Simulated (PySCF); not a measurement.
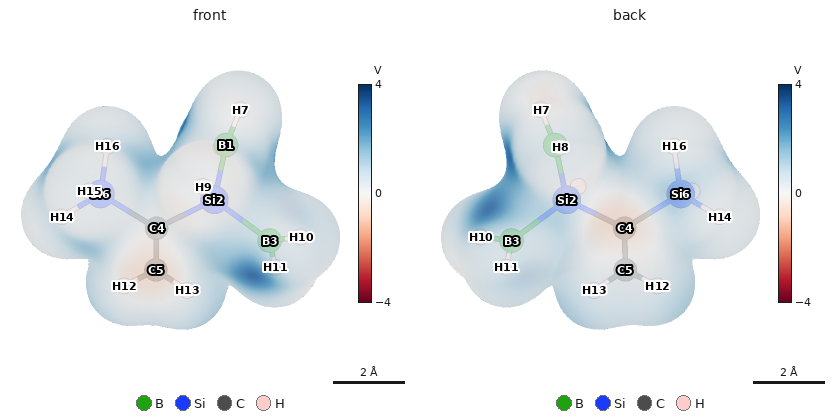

Figure. C$_{2}$H$_{10}$B$_{2}$Si$_{2}$ (SMILES B[SiH](B)C(=C)[SiH3]). The molecular electrostatic potential painted on the density surface at 0.004 e/bohr³, seen from the front and from behind; the colour scale runs from red (negative) to blue (positive).

Geometry: GFN2-xTB.

Theory: PySCF 2.14.0, PBE0/pcSseg-1, SCF density, gas phase, non-relativistic.

```yaml
atoms:
  - { symbol: B, position_ang: [-1.5543, 0.5383, 1.5846] }
  - { symbol: Si, position_ang: [-0.8683, 0.6022, -0.2534] }
  - { symbol: B, position_ang: [-2.2325, -0.1850, -1.4152] }
  - { symbol: C, position_ang: [0.8309, -0.2922, -0.2766] }
  - { symbol: C, position_ang: [0.9943, -1.4567, -0.8971] }
  - { symbol: Si, position_ang: [2.2615, 0.4957, 0.6714] }
  - { symbol: H, position_ang: [-2.0815, 1.4576, 2.0792] }
  - { symbol: H, position_ang: [-1.5076, -0.4483, 2.2125] }
  - { symbol: H, position_ang: [-0.4862, 1.9811, -0.6716] }
  - { symbol: H, position_ang: [-3.0504, 0.4804, -1.9224] }
  - { symbol: H, position_ang: [-2.3335, -1.3411, -1.5670] }
  - { symbol: H, position_ang: [1.9351, -1.9905, -0.8934] }
  - { symbol: H, position_ang: [0.1995, -1.9427, -1.4444] }
  - { symbol: H, position_ang: [3.3921, -0.4345, 0.7538] }
  - { symbol: H, position_ang: [2.6957, 1.7241, 0.0016] }
  - { symbol: H, position_ang: [1.7977, 0.8207, 2.0264] }
```

**Which sites attract a positive test charge, and which a negative one?**

A positive charge is drawn to the negative regions and a negative charge to the positive ones. The most negative region (about −0.5 V, or −12 kcal/mol for a unit charge) lies over the π face of C4 and C5, the most positive (about +3.1 V, or +71 kcal/mol for a unit charge) over B1 and B3.

Cost: the PBE0/pcSseg-1 NMR shielding run behind this (16 atoms in its input) took 33 s of wall time on one thread of Arm Neoverse V1, with a peak memory of 0.76 GiB. The host was shared with other jobs, which can slow a run.
